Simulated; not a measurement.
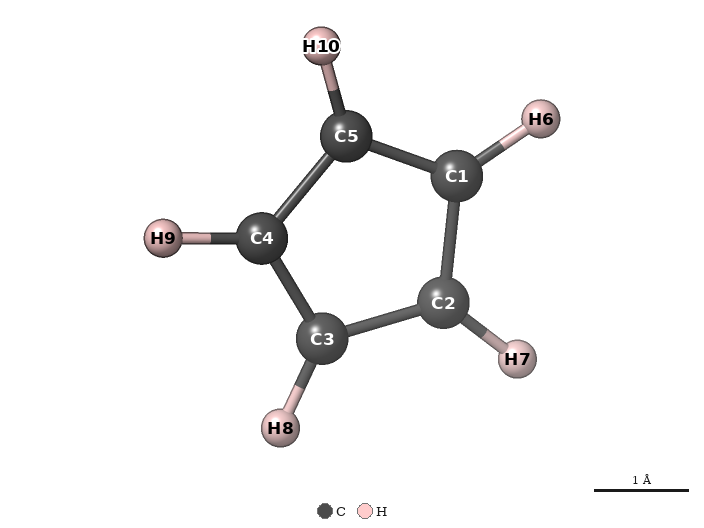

Source: calculation with the program.

Orthographic view. Depth is shown by fading: the farther an atom, the more it takes the colour of the background. The species has charge −1 and is a spin singlet. Geometry: atoms displaced at random (about 0.02 Å) from a stationary point of PBE0-D4.

Write a Z-matrix (Å, degrees) in the order of the atom numbers, with these reference atoms: 2 to 1; 3 to 2, 1; 4 to 3, 2, 1; 5 to 1, 2, 3; 6 to 1, 5, 4; 7 to 2, 3, 4; 8 to 3, 4, 5; 9 to 4, 3, 8; 10 to 5, 1, 6.

```
C  
C    1   1.420
C    2   1.388   1   107.2
C    3   1.388   2   108.5   1    -0.9
C    1   1.364   2   108.6   3    -0.5
H    1   1.096   5   125.8   4   179.0
H    2   1.119   3   127.8   4  -178.4
H    3   1.072   4   124.9   5  -177.6
H    4   1.104   3   125.0   8    -1.8
H    5   1.099   1   130.1   6    -5.2
```

The PBE-D4/def2-TZVPPD run behind this (10 atoms in its input) took 4.9 s of wall time on 4 threads (processor not recorded). The program was a development build.
